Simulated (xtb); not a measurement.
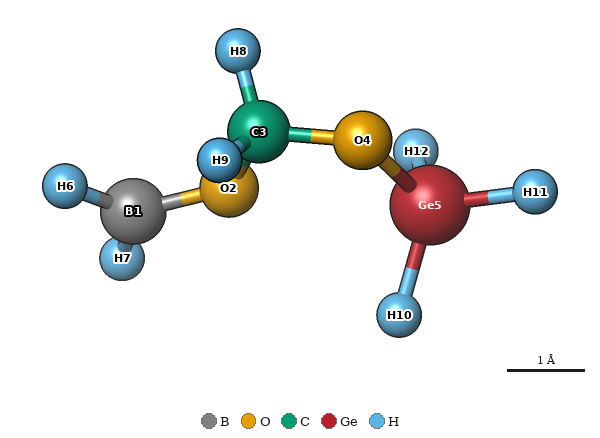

Figure 1. The input geometry (ball-and-stick view, seen at a tilt; atoms are numbered from 1 in the order of the input). Sticks mark near contacts. Bond lengths as drawn: B–H 1.17 to 1.18 Å, B–O 1.33 Å, C–H 1.10 Å, C–O 1.37 to 1.41 Å, Ge–H 1.49 to 1.50 Å and Ge–O 1.78 Å.

Run report: CH₇BGeO₂, geometry relaxation (part 1 of 3)

The run: geometry relaxation of CH₇BGeO₂. Method and program: GFN2-xTB (xtb 6.7.1).

The geometry comes from this level: GFN2-xTB.

Output
```
* xtb version 6.7.1
   ID    Z sym.   atoms
    1    5 B      1
    2    8 O      2, 4
    3    6 C      3
    4   32 Ge     5
    5    1 H      6-12

           -------------------------------------------------
          |                Calculation Setup                |
           -------------------------------------------------

          program call               : xtb struc.xyz -o vtight --gfn2
          coordinate file            : struc.xyz
          omp threads                :                     1

           -------------------------------------------------
          |                 G F N 2 - x T B                 |
           -------------------------------------------------

      * Hamiltonian:
        H0-scaling (s, p, d)           1.850000    2.230000    2.230000
        zeta-weighting                 0.500000
      * Dispersion:
        s8                             2.700000
        a1                             0.520000
        a2                             5.000000
        s9                             5.000000
      * Repulsion:
        kExp                           1.500000    1.000000
        rExp                           1.000000
      * Coulomb:
        alpha                          2.000000
        third order                    shell-resolved
        anisotropic                    true
        a3                             3.000000
        a5                             4.000000
        cn-shift                       1.200000
        cn-exp                         4.000000
        max-rad                        5.000000

          ...................................................
          :                      SETUP                      :
          :.................................................:
          :  # basis functions                  33          :
          :  # atomic orbitals                  32          :
          :  # shells                           18          :
          :  # electrons                        30          :
          :  max. iterations                   250          :
          :  Hamiltonian                  GFN2-xTB          :
          :  restarted?                      false          :
          :  GBSA solvation                  false          :
          :  PC potential                    false          :
          :  electronic temp.          300.0000000     K    :
          :  accuracy                    1.0000000          :
          :  -> integral cutoff          0.2500000E+02      :
          :  -> integral neglect         0.1000000E-07      :
          :  -> SCF convergence          0.1000000E-05 Eh   :
          :  -> wf. convergence          0.1000000E-03 e    :
          :  Broyden damping             0.4000000          :
          :  net charge                          0          :
          :  unpaired electrons                  0          :
          ...................................................

 iter      E             dE          RMSdq      gap      omega  full diag
   1    -16.9248397 -0.169248E+02  0.848E+00    5.57       0.0  T
   2    -17.1005370 -0.175697E+00  0.826E+00    4.25       1.0  T
   3    -17.1698810 -0.693440E-01  0.520E+00    4.90       1.0  T
   4    -17.1543058  0.155752E-01  0.178E+00    4.74       1.0  T
   5    -17.1748403 -0.205345E-01  0.302E-01    5.28       1.0  T
   6    -17.1748925 -0.521442E-04  0.994E-02    5.23       1.0  T
   7    -17.1749054 -0.129821E-04  0.331E-02    5.23       1.0  T
   8    -17.1749066 -0.117731E-05  0.120E-02    5.22       2.4  T
   9    -17.1749068 -0.158948E-06  0.539E-03    5.23       5.4  T
  10    -17.1749070 -0.270443E-06  0.110E-03    5.23      26.2  T
  11    -17.1749070 -0.931379E-09  0.582E-04    5.23      49.6  T
  12    -17.1749070 -0.619778E-09  0.159E-04    5.23     181.9  T

   *** convergence criteria satisfied after 12 iterations ***

         #    Occupation            Energy/Eh            Energy/eV
      -------------------------------------------------------------
         1        2.0000           -0.7252229             -19.7343
       ...           ...                  ...                  ...
         9        2.0000           -0.4991760             -13.5833
        10        2.0000           -0.4870374             -13.2530
        11        2.0000           -0.4638617             -12.6223
        12        2.0000           -0.4531534             -12.3309
        13        2.0000           -0.4393856             -11.9563
        14        2.0000           -0.4306158             -11.7177
        15        2.0000           -0.4169284             -11.3452 (HOMO)
        16                         -0.2249089              -6.1201 (LUMO)
        17                         -0.1295245              -3.5245
        18                         -0.0977267              -2.6593
        19                         -0.0826037              -2.2478
        20                         -0.0171378              -0.4663
       ...                                ...                  ...
        32                          1.1615453              31.6073
      -------------------------------------------------------------
                  HL-Gap            0.1920195 Eh            5.2251 eV
             Fermi-level           -0.3209186 Eh           -8.7326 eV

 SCC (total)                   0 d,  0 h,  0 min,  0.010 sec
 SCC setup                      ...        0 min,  0.000 sec (  1.130%)
 Dispersion                     ...        0 min,  0.000 sec (  0.690%)
 classical contributions        ...        0 min,  0.000 sec (  0.220%)
 integral evaluation            ...        0 min,  0.001 sec ( 14.610%)
 iterations                     ...        0 min,  0.005 sec ( 48.189%)
 molecular gradient             ...        0 min,  0.003 sec ( 33.131%)
 printout                       ...        0 min,  0.000 sec (  1.894%)

         :::::::::::::::::::::::::::::::::::::::::::::::::::::
         ::                     SUMMARY                     ::
         :::::::::::::::::::::::::::::::::::::::::::::::::::::
         :: total energy             -17.063576885306 Eh    ::
         :: gradient norm              0.000430696120 Eh/a0 ::
         :: HOMO-LUMO gap              5.225115649083 eV    ::
         ::.................................................::
         :: SCC energy               -17.174899992660 Eh    ::
         :: -> isotropic ES            0.051933455195 Eh    ::
         :: -> anisotropic ES          0.001026916872 Eh    ::
         :: -> anisotropic XC         -0.001282218046 Eh    ::
         :: -> dispersion             -0.006597443877 Eh    ::
         :: repulsion energy           0.111323107354 Eh    ::
         :: add. restraining           0.000000000000 Eh    ::
         :: total charge               0.000000000000 e     ::
         :::::::::::::::::::::::::::::::::::::::::::::::::::::

      -----------------------------------------------------------
     |                   =====================                   |
     |                        A N C O P T                        |
     |                   =====================                   |
     |               Approximate Normal Coordinate               |
     |                Rational Function Optimizer                |
      -----------------------------------------------------------
      -----------------------------------------------------------
     |                   =====================                   |
     |                        A N C O P T                        |
     |                   =====================                   |
     |               Approximate Normal Coordinate               |
     |                Rational Function Optimizer                |
      -----------------------------------------------------------

          ...................................................
          :                      SETUP                      :
          :.................................................:
          :   optimization level         verytight          :
          :   max. optcycles                   240          :
          :   ANC micro-cycles                  20          :
          :   degrees of freedom                30          :
          :.................................................:
          :   RF solver                   davidson          :
          :   write xtbopt.log                true          :
          :   linear?                        false          :
          :   energy convergence         0.1000000E-06 Eh   :
          :   grad. convergence          0.2000000E-03 Eh/α :
          :   maxmium RF displ.          1.0000000          :
          :   Hlow (freq-cutoff)         0.1000000E-01      :
          :   Hmax (freq-cutoff)         5.0000000          :
          :   S6 in model hess.         20.0000000          :
          ...................................................

generating ANC from exact Hessian ...
Using Lindh-Hessian (1995)
 Shifting diagonal of input Hessian by    8.9588535238522161E-003
 Lowest  eigenvalues of input Hessian
    0.000000    0.000000    0.000000    0.000000    0.000000    0.000000
    0.010000    0.011512    0.013669    0.017601    0.019927    0.024113
    0.025949    0.026441    0.032984    0.041882    0.044810    0.062342
 Highest eigenvalues
    0.920930    0.991040    1.114568    1.321351    1.558927    1.834860

........................................................................
.............................. CYCLE    1 ..............................
........................................................................

 iter      E             dE          RMSdq      gap      omega  full diag
   1    -17.1749070 -0.171749E+02  0.107E-04    5.23       0.0  T
   2    -17.1749070 -0.404761E-10  0.347E-05    5.23     831.8  T
   3    -17.1749070 -0.605738E-11  0.374E-05    5.23     772.4  T
     SCC iter.                  ...        0 min,  0.002 sec
     gradient                   ...        0 min,  0.003 sec
 * total energy  :   -17.0635769 Eh     change       -0.7264589E-10 Eh
   gradient norm :     0.0004300 Eh/α   predicted     0.0000000E+00 (-100.00%)
   displ. norm   :     0.0066076 α      lambda       -0.4729425E-06
   maximum displ.:     0.0044169 α      in ANC's #3, #4, #1, ...

........................................................................
.............................. CYCLE    2 ..............................
........................................................................

 iter      E             dE          RMSdq      gap      omega  full diag
   1    -17.1748743 -0.171749E+02  0.809E-03    5.22       0.0  T
   2    -17.1748743 -0.261713E-08  0.490E-03    5.22       5.9  T
   3    -17.1748743  0.317588E-09  0.377E-04    5.22      76.6  T
   4    -17.1748743 -0.676085E-09  0.213E-04    5.22     135.3  T
     SCC iter.                  ...        0 min,  0.002 sec
     gradient                   ...        0 min,  0.003 sec
 * total energy  :   -17.0635774 Eh     change       -0.4884276E-06 Eh
   gradient norm :     0.0001952 Eh/α   predicted    -0.2349176E-06 ( -51.90%)
   displ. norm   :     0.0099890 α      lambda       -0.4266535E-06
   maximum displ.:     0.0064366 α      in ANC's #4, #3, #1, ...

........................................................................
.............................. CYCLE    3 ..............................
........................................................................

 iter      E             dE          RMSdq      gap      omega  full diag
   1    -17.1748505 -0.171749E+02  0.132E-02    5.22       0.0  T
   2    -17.1748505 -0.661379E-08  0.800E-03    5.22       3.6  T
   3    -17.1748505  0.863576E-09  0.630E-04    5.22      45.8  T
   4    -17.1748505 -0.120345E-08  0.647E-04    5.22      44.6  T
     SCC iter.                  ...        0 min,  0.002 sec
     gradient                   ...        0 min,  0.003 sec
 * total energy  :   -17.0635777 Eh     change       -0.3076440E-06 Eh
   gradient norm :     0.0002132 Eh/α   predicted    -0.2143270E-06 ( -30.33%)
   displ. norm   :     0.0060256 α      lambda       -0.2140290E-06
   maximum displ.:     0.0036934 α      in ANC's #3, #4, #5, ...

........................................................................
.............................. CYCLE    4 ..............................
........................................................................

 iter      E             dE          RMSdq      gap      omega  full diag
   1    -17.1748543 -0.171749E+02  0.883E-03    5.22       0.0  T
   2    -17.1748543 -0.336389E-08  0.545E-03    5.22       5.3  T
   3    -17.1748543 -0.129509E-08  0.366E-04    5.22      78.8  T
   4    -17.1748543 -0.113214E-09  0.217E-04    5.22     133.0  T
     SCC iter.                  ...        0 min,  0.002 sec
     gradient                   ...        0 min,  0.003 sec
 * total energy  :   -17.0635776 Eh     change        0.6189828E-07 Eh
   gradient norm :     0.0002484 Eh/α   predicted    -0.1055584E-06 (-270.54%)
   displ. norm   :     0.0035205 α      lambda       -0.2860768E-06
   maximum displ.:     0.0024612 α      in ANC's #1, #5, #4, ...

........................................................................
.............................. CYCLE    5 ..............................
........................................................................

 iter      E             dE          RMSdq      gap      omega  full diag
   1    -17.1748656 -0.171749E+02  0.861E-03    5.22       0.0  T
   2    -17.1748656 -0.230693E-08  0.530E-03    5.22       5.4  T
   3    -17.1748656 -0.558302E-09  0.372E-04    5.22      77.7  T
   4    -17.1748656 -0.208868E-09  0.184E-04    5.22     157.0  T
     SCC iter.                  ...        0 min,  0.002 sec
     gradient                   ...        0 min,  0.003 sec
 * total energy  :   -17.0635778 Eh     change       -0.2233814E-06 Eh
   gradient norm :     0.0000943 Eh/α   predicted    -0.1445116E-06 ( -35.31%)
   displ. norm   :     0.0032488 α      lambda       -0.7387324E-07
   maximum displ.:     0.0026261 α      in ANC's #1, #4, #3, ...

........................................................................
.............................. CYCLE    6 ..............................
........................................................................

 iter      E             dE          RMSdq      gap      omega  full diag
   1    -17.1748643 -0.171749E+02  0.529E-03    5.22       0.0  T
   2    -17.1748643 -0.356629E-09  0.325E-03    5.22       8.9  T
   3    -17.1748643 -0.379714E-10  0.122E-04    5.22     235.7  T
   4    -17.1748643 -0.894929E-11  0.886E-05    5.22     325.7  T
     SCC iter.                  ...        0 min,  0.002 sec
     gradient                   ...        0 min,  0.003 sec
 * total energy  :   -17.0635779 Eh     change       -0.7976191E-07 Eh
   gradient norm :     0.0000561 Eh/α   predicted    -0.3870817E-07 ( -51.47%)
   displ. norm   :     0.0060216 α      lambda       -0.8396602E-07
   maximum displ.:     0.0040674 α      in ANC's #1, #4, #12, ...

   *** GEOMETRY OPTIMIZATION CONVERGED AFTER 6 ITERATIONS ***

------------------------------------------------------------------------
 total energy gain   :        -0.0000010 Eh       -0.0007 kcal/mol
 total RMSD          :         0.0061421 a0        0.0033 Å
 total power (kW/mol):        -0.0004539 (step)   -0.0623 (real)
------------------------------------------------------------------------

 ANCopt (total)                0 d,  0 h,  0 min,  0.044 sec
 optimizer setup                ...        0 min,  0.000 sec (  0.193%)
 model hessian                  ...        0 min,  0.002 sec (  4.126%)
 ANC generation                 ...        0 min,  0.000 sec (  0.685%)
 coordinate transformation      ...        0 min,  0.000 sec (  0.129%)
 single point calculation       ...        0 min,  0.039 sec ( 90.092%)
 optimization log               ...        0 min,  0.000 sec (  1.014%)
 hessian update                 ...        0 min,  0.000 sec (  0.103%)
 rational function              ...        0 min,  0.001 sec (  1.453%)

================
 final structure:
================
```

Run time: the xtb run behind this (12 atoms in its input) took 0.11 s (wall time) on one thread of Intel Xeon at 2.7 GHz. The command was `xtb struc.xyz -o vtight --gfn2 > xtb.out`. The host was shared, so the time is rough.
